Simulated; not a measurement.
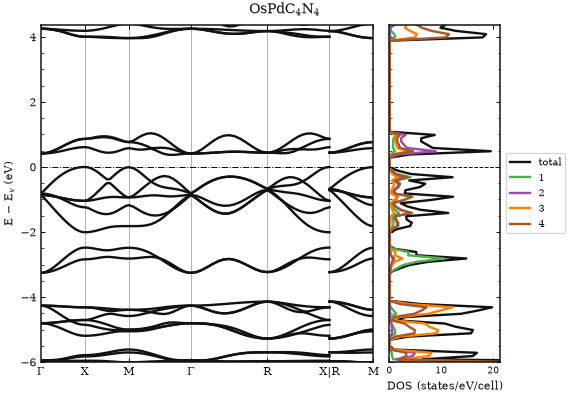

Band structure and density of states. Energies are counted from the top of the valence band. The partial curves are projected on Löwdin-orthogonalised atomic shells.

Calculation on OsPdC₄N₄, space group P-43m, 10 atoms in the cell.

Method: DFT PBE, scalar-relativistic, plane waves, PAW, no spin polarisation, 6×6×6 k mesh, Gaussian smearing of 0.02 eV.

Assign each number in the legend. The candidates: C, N, Os, Pd.

Answer. 1 is Pd; 2 is Os; 3 is N; 4 is C.

Is there a gap? Give its size, its kind and where the band edges lie.

Answer. The material is gapped. The gap along this path is 0.37 eV and indirect, from the valence-band top at X to the conduction-band bottom between M and Γ; the smallest direct gap is 0.58 eV, at M.

The structure is an invented one, so it need not be a known or stable phase. Spin-orbit coupling is left out, which matters for Os.

The PBE single point behind this (10 atoms in its input) needed 5 min of wall time on one thread of Arm Neoverse V1, with a peak memory of 0.81 GiB. The host was shared with other jobs. The program was a development build.
